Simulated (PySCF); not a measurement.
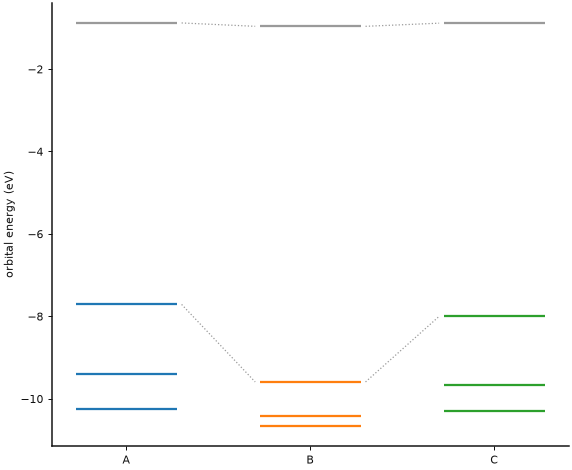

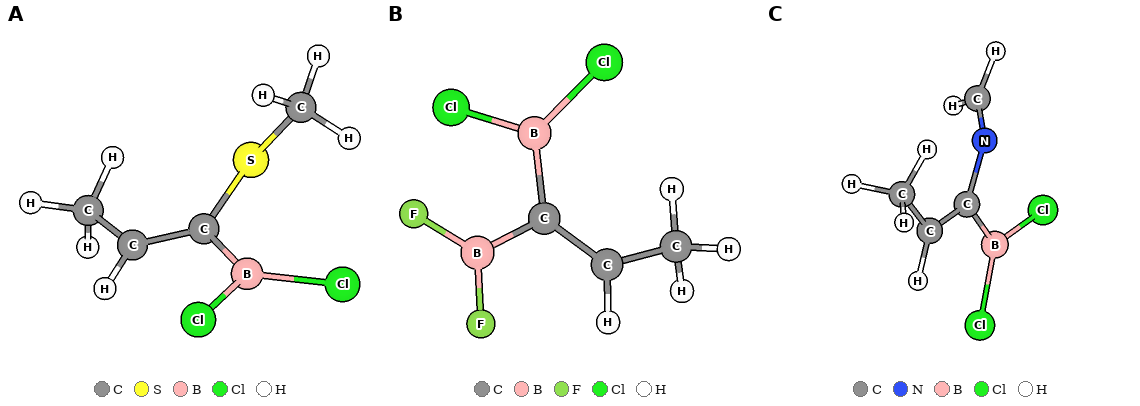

Related molecules: A is C₄H₇BCl₂S, SMILES C/C=C(\SC)B(Cl)Cl; B is C₃H₄B₂Cl₂F₂, SMILES C/C=C(/B(F)F)B(Cl)Cl; C is C₄H₆BCl₂N, SMILES C=N/C(=C\C)B(Cl)Cl. Frontier orbital energies, CAM-B3LYP/def2-SVPD in PySCF, at a GFN2-xTB geometry (no frequency check); drawn are at most three filled levels and, in grey, the LUMO with any level within 0.03 eV of it; dotted lines join the HOMOs and the LUMOs.

Q: What does the change do to the frontier levels?

A: From A to B the HOMO falls by 1.88 eV and the LUMO falls by 0.08 eV, so the separation goes from 6.83 to 8.63 eV. From A to C the HOMO falls by 0.29 eV and the LUMO hardly moves, so the separation goes from 6.83 to 7.11 eV.

Limits of at least one run: one conformer of a flexible molecule; the tight-binding geometry is rougher than a DFT one and adds to the error.

Run times: 3 timed runs behind this (TDDFT CAM-B3LYP/def2-SVPD; inputs of 13 to 15 atoms) needed 96 s to 2 min of wall time each, on one thread of Arm Neoverse N1. The hosts were shared with other jobs, which can slow a run.
